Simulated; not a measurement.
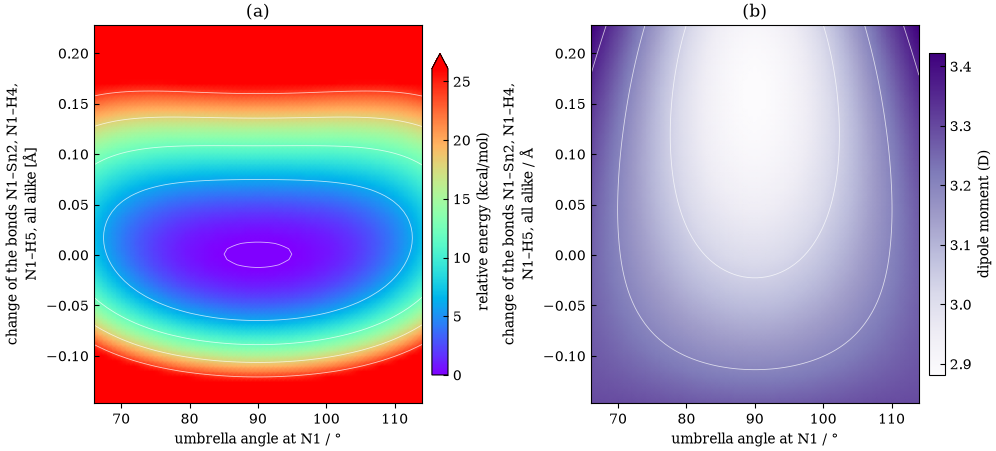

FH₂NSn, SMILES [NH2][Sn][F]. 
- Coordinates scanned: (1) umbrella angle at N1 (between each of its bonds and their common axis; 90 is planar); (2) change of the bonds N1–Sn2, N1–H4, N1–H5, all alike.
- Nothing is relaxed (all other coordinates rigid).
- Grid: 15 × 15 points; 120 points were computed and 105 follow by symmetry.
- Points are written as (first, second).
- Energies are in kcal/mol, from the lowest grid point.
- Theory: RKS CAM-B3LYP-D4/def2-TZVP.

Panel (a) is the energy; panel (b) is the computed dipole moment, in D.

Drawn: a smooth colour map with a few white contour lines, one colour for all values above the top of the scale. Between grid points the surface is interpolated.

**How does the dipole moment vary over the map, and what is it at the lowest grid point?**

Leaving out the highest fifth of the energies, it runs from 2.88 D at (90.0°, 0.147 Å) to 3.36 D at (66.0°, 0.174 Å). At the lowest grid point, (90.0°, 0.013 Å), it is 2.99 D.

Time and hardware: the run behind this (5 atoms in its input) needed 15 min on one thread of Arm Neoverse N1. The command was `dft run input.yaml --threads 1 --pin off --max-ram 2560MiB --backend cpu --events-out ev --progress --plain --runs-dir out`. The host was shared, so the time is rough. The program was a development build.
